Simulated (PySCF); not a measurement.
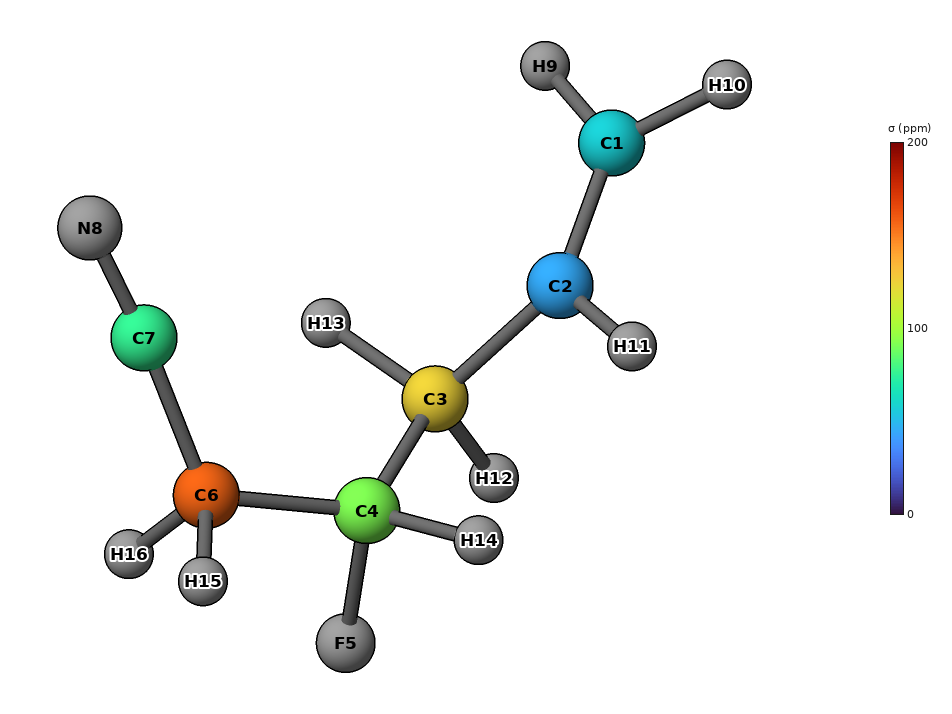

Atoms are coloured by their isotropic NMR shieldings (C only, the others grey). Geometry: a frame of a GFN2-xTB molecular-dynamics simulation, not a minimum. Properties computed with GIAO PBE0/pcSseg-1 NMR shielding, non-relativistic, gas phase (PySCF 2.14.0).

### Which C atom is the most shielded (lowest chemical shift)?

C6 (156.3 ppm).

### Which C atom is the least shielded (highest chemical shift)?

C2 (44.6 ppm).

### How wide is the range of C shifts?

111.7 ppm.

List the isotropic NMR shieldings of the C atoms.

```json
{"atom": "C1", "σ (ppm)": "57.6"}
{"atom": "C2", "σ (ppm)": "44.6"}
{"atom": "C3", "σ (ppm)": "124.7"}
{"atom": "C4", "σ (ppm)": "91.8"}
{"atom": "C6", "σ (ppm)": "156.3"}
{"atom": "C7", "σ (ppm)": "76.5"}
```

Timing: the PBE0/pcSseg-1 NMR shielding run behind this (16 atoms in its input) took 20 s of wall time on one thread of Intel Xeon Platinum 8488C, with a peak memory of 0.82 GiB. The host was shared, so the time is rough.
